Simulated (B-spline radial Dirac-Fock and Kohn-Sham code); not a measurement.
Es²⁺, configuration [Rn] 5f11. Computed with a B-spline radial code: independent-particle rates on relativistic LDA orbitals of the hole state (multipoles to L = 3), energies from Dirac–Fock ΔSCF. Widths ruled by Coster–Kronig decay come out up to twice the measured ones in this model.

What should this plot look like? X-ray emission lines that fill an N2 (4p1/2) hole, broadened by a Lorentzian of 18 eV full width. Multiplet splitting by the open shell is left out.

The strongest line is N2-N4 at 660.3 eV with 76.0 % of the photons, then N2-O1 at 1.2546 keV (17 %), N2-O4 at 1.5460 keV (3.8 %), N2-P1 at 1.6320 keV (3.4 %), N2-N6 at 1.1293 keV (0.16 %). The hole has a width of 12.3 eV and a fluorescence yield of 0.00120.

The computed plot:

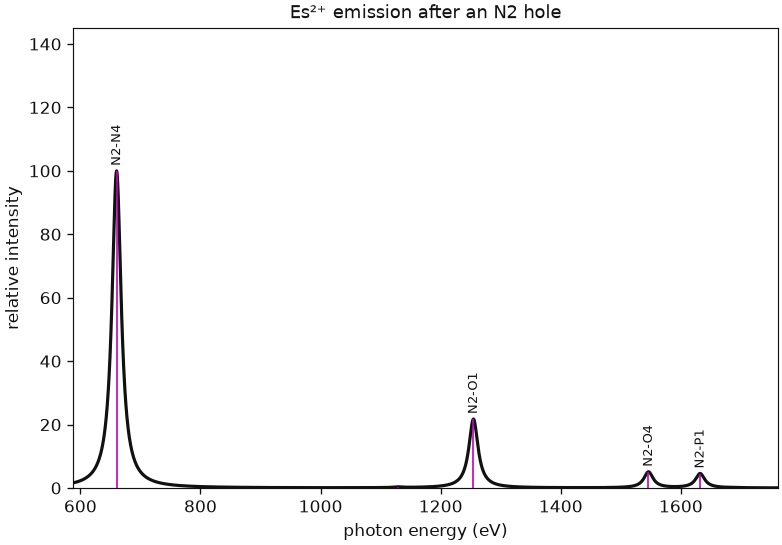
